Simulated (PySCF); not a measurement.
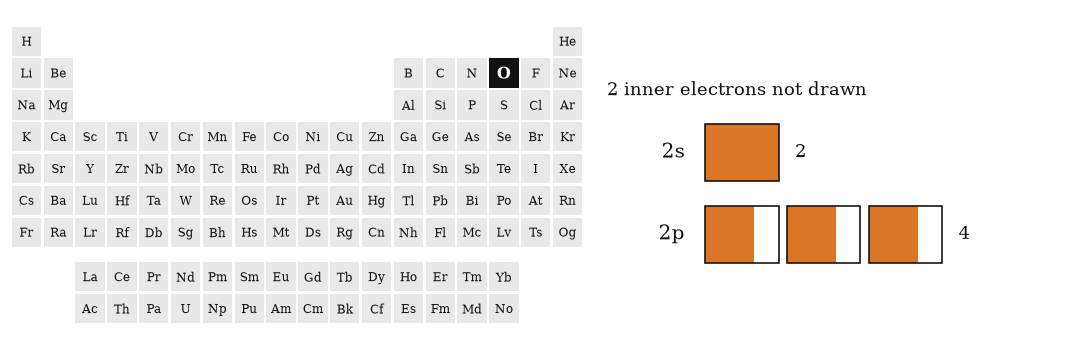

*Left, the place of oxygen in the periodic table; right, the outer shells of the nominal configuration: a box for each of the 2l + 1 orbitals, shaded by the share of the shell that is filled, with the electron count at the right.*

**Atomic calculation, with input and output: O**

O, configuration 1s2 2s2 2p4, multiplicity 3. Computed at this level: unrestricted M06-2X, Sapporo-DZP-2012, spin-free X2C-1e, Gaussian nucleus (PySCF).

## Input
```python
from pyscf import gto, scf, dft, mp, cc
import basis_set_exchange as bse
mol = gto.M(atom="O 0 0 0", charge=0, spin=2, symmetry="D2h",
            basis=gto.basis.parse(bse.get_basis("Sapporo-DZP-2012", elements=["O"], fmt="nwchem", header=False)),
            nucmod="G")
mf = dft.UKS(mol, xc="M062X").sfx2c1e()
mf.irrep_nelec = {'Ag': (2, 2), 'B1u': (1, 0), 'B2u': (1, 1), 'B3u': (1, 0)}
mf.kernel()
```

The script is an equivalent of what the driver set up; the driver started from orbitals of its own, so the log can be shorter than this script's would be, and it computed the properties (radii, ⟨L²⟩, response) afterwards. It also set what the script leaves out: ang = 6. It held the occupations shell by shell, which the script's counts by irreducible representation don't always enforce.

The run was one of a batch that the task file lists, launched with:
```bash
OMP_NUM_THREADS=1 python <driver script> TASK.json OUT
```

## The program's output (extracts)
```
damping factor = 0
level_shift factor = 0
DIIS = <class 'pyscf.scf.diis.CDIIS'>
diis_start_cycle = 1
diis_space = 10
diis_damp = 0
SCF conv_tol = 1e-09
SCF conv_tol_grad = None
number electrons alpha = 5  beta = 3
XC functionals = M062X
    Y. Zhao and D. G. Truhlar.,  Theor. Chem. Acc. 120, 215 (2008)
    Y. Zhao and D. G. Truhlar.,  Theor. Chem. Acc. 120, 215 (2008)
cycle= 1 E= -75.0768371536587  delta_E= -0.00172  |g|= 0.0131  |ddm|= 0.0326
cycle= 2 E= -75.0769067584863  delta_E= -6.96e-05  |g|= 0.0033  |ddm|= 0.0065
cycle= 3 E= -75.0769121690307  delta_E= -5.41e-06  |g|= 0.000331  |ddm|= 0.00236
cycle= 4 E= -75.0769122292216  delta_E= -6.02e-08  |g|= 0.000133  |ddm|= 0.000338
cycle= 5 E= -75.0769122371823  delta_E= -7.96e-09  |g|= 3.17e-05  |ddm|= 0.000112
cycle= 6 E= -75.0769122379919  delta_E= -8.1e-10  |g|= 2.22e-06  |ddm|= 4.67e-05
converged SCF energy = -75.0769122379919  <S^2> = 2.0038427  2S+1 = 3.0025607
```

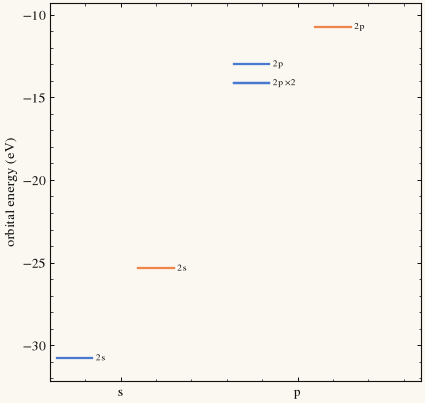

*Orbital energies of the mean field, from the top down to −30.8 eV, by angular momentum, α spin at the left of each column and β at the right; ×n counts the orbitals under one label.*

The highest filled orbital is 2p β at −10.7 eV, the lowest empty one p β at −1.61 eV.

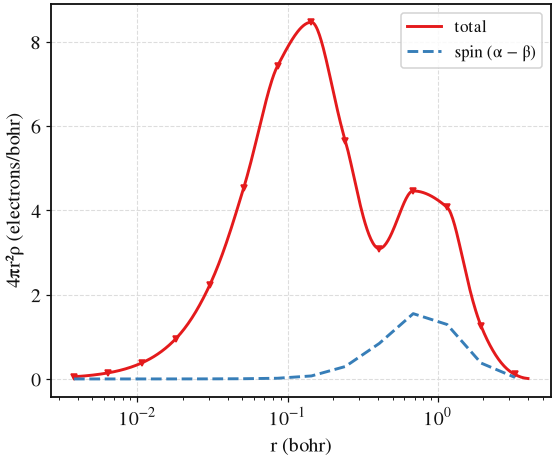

*Spherically averaged radial density 4πr²ρ of the mean field and its spin part; markers are the stored points, which are sparse, and the line is a monotone interpolation between them.*

The largest stored value is 8.47 electrons/bohr at r = 0.14 bohr. Root-mean-square radii of the shells: 1s 0.231, 2s 1.26, 2p 1.38 bohr.

## What the run reported

- outcome: converged
- total energy: −75.076912 hartree
- ⟨S²⟩: 2.004
- ⟨L²⟩: 2.00
- SCF iterations: 6
- hardware: 1 thread of Arm Neoverse N1, 40 GiB of memory available, shared host

## What is odd here

The input is odd on purpose: angular grid far too coarse. The program ran to the end. Its numbers are those of this setting; this run alone doesn't show how far the oddity moves them.

Timing: the PySCF run behind this took 0.06 s (wall time) on one thread of Arm Neoverse N1. The machine was shared with other jobs. Work shared with other runs, such as the integrals, isn't counted.
